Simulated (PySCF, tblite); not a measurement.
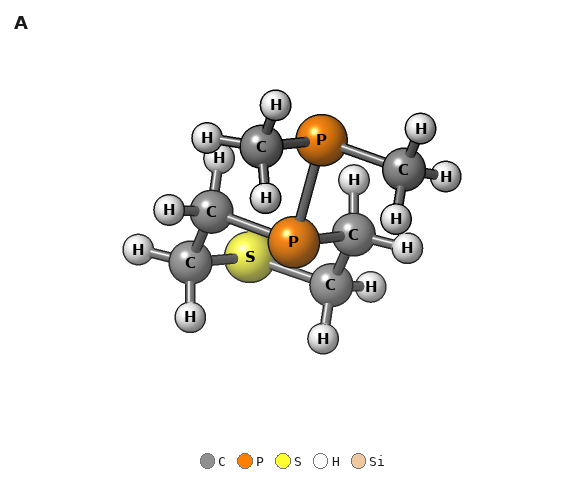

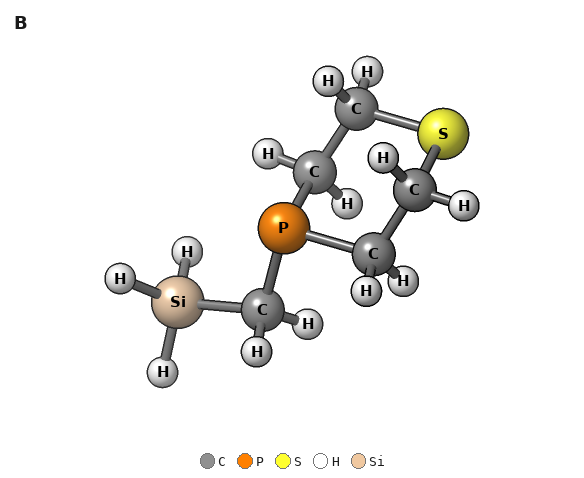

Two related species, optimised with GFN2-xTB; properties computed with PySCF 2.14.0. Both: charge 0, singlet.

**Identify both.**

A is C6H14P2S (CP(C)P1CCSCC1), B is C5H13PSSi ([SiH3]CP1CCSCC1).

Compare them. With PBE0/pcSseg-1: dipole moment (D), HOMO–LUMO gap (eV), HOMO energy (Kohn–Sham orbital) (eV), shielding of S (ppm), Hirshfeld charge of S (e), IAO charge of S (e). With GFN2-xTB: mean S–C length (Å).

| quantity | A | B |
| --- | --- | --- |
| dipole moment (D) | 1.82 | 1.15 |
| HOMO–LUMO gap (eV) | 6.33 | 6.90 |
| HOMO energy (Kohn–Sham orbital) (eV) | −6.19 | −6.38 |
| shielding of S (ppm) | 479.2 | 479.5 |
| Hirshfeld charge of S (e) | −0.02 | −0.02 |
| IAO charge of S (e) | 0.06 | 0.06 |
| mean S–C length (Å) | 1.820 | 1.820 |

Each is one conformer, and GFN2-xTB frequency runs at these geometries show minima.

The geometry is semi-empirical. Around P, Si such bond lengths and angles can be off by a tenth of an ångström or more and by several degrees, and values that hang on the shape move with them.

Timing: of two of the runs behind this (PBE0/pcSseg-1 NMR shielding; inputs of 21 to 23 atoms), the shorter needed 2.1 min of wall time and the longer 2.5 min, on one thread (processor not recorded).
